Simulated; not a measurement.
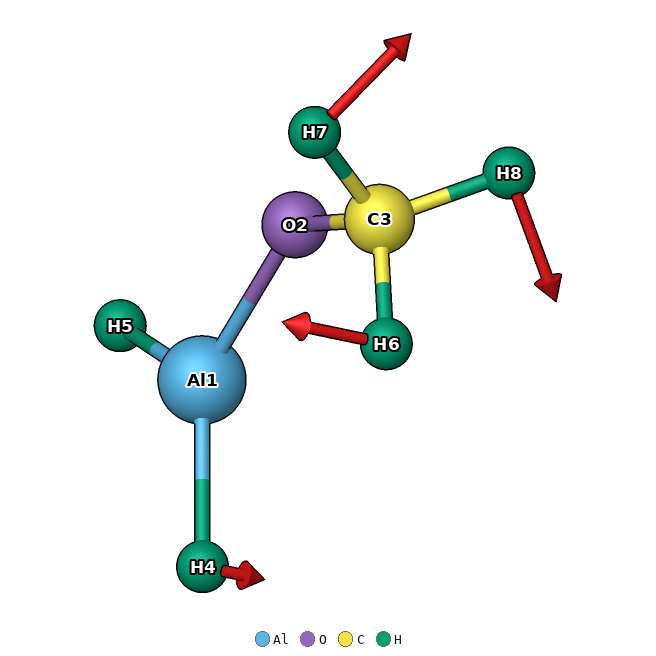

The arrows show one normal mode. Harmonic vibrations computed with RKS PBE0-D4/def2-TZVP at a stationary point of the same level.

What kind of motion is it?

Answer. A torsion or out-of-plane motion in which bond lengths and bond angles hardly change.

Estimate its harmonic wavenumber.

Answer. 117 cm⁻¹; it is mode 1 of 18 counted from the lowest.

Timing: the PBE0-D4/def2-TZVP vibrational analysis behind this (8 atoms in its input) took 19 s (wall time) on 8 threads of Arm Neoverse V2. The host was shared with other jobs. The program was a development build.
